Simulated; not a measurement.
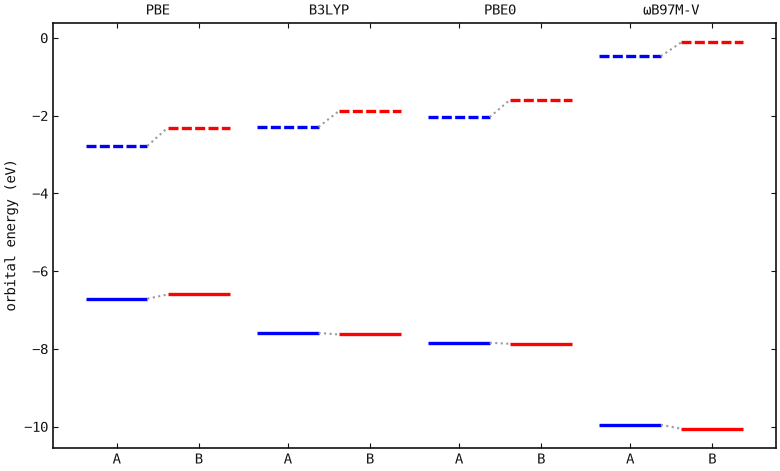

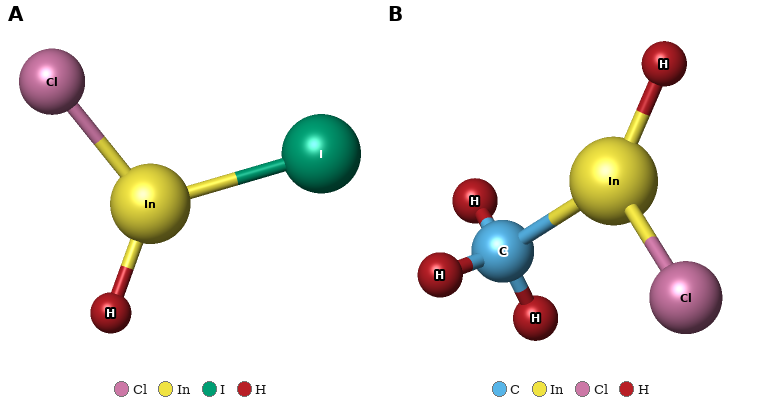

One change: A, InHICl (SMILES [Cl][InH][I]), becomes B, CH₄ClIn (SMILES [CH3][InH][Cl]). I on In is replaced by CH₃. HOMO (solid) and LUMO (dashed) computed in def2-TZVPP at PBE0-D4/def2-TZVP geometries, both minima by their frequencies, gas phase.

Question: What does the change do to HOMO and LUMO?

Answer: PBE: the HOMO rises by 0.11 eV, the LUMO rises by 0.47 eV, and the separation goes from 3.93 to 4.30 eV. B3LYP: the HOMO falls by 0.04 eV, the LUMO rises by 0.42 eV, and the separation goes from 5.30 to 5.75 eV. PBE0: the HOMO falls by 0.03 eV, the LUMO rises by 0.45 eV, and the separation goes from 5.80 to 6.28 eV. ωB97M-V: the HOMO falls by 0.10 eV, the LUMO rises by 0.36 eV, and the separation goes from 9.48 to 9.94 eV.

Question: Do the functionals agree on the effect?

Answer: Not on every direction; the HOMO shift lies between −0.10 and 0.11 eV and the LUMO shift between 0.36 and 0.47 eV, while the separations themselves differ by up to 5.6 eV between functionals.

Known limits of this run: core potentials past krypton; spin-orbit coupling is left out, and with In and I it can shift these values.
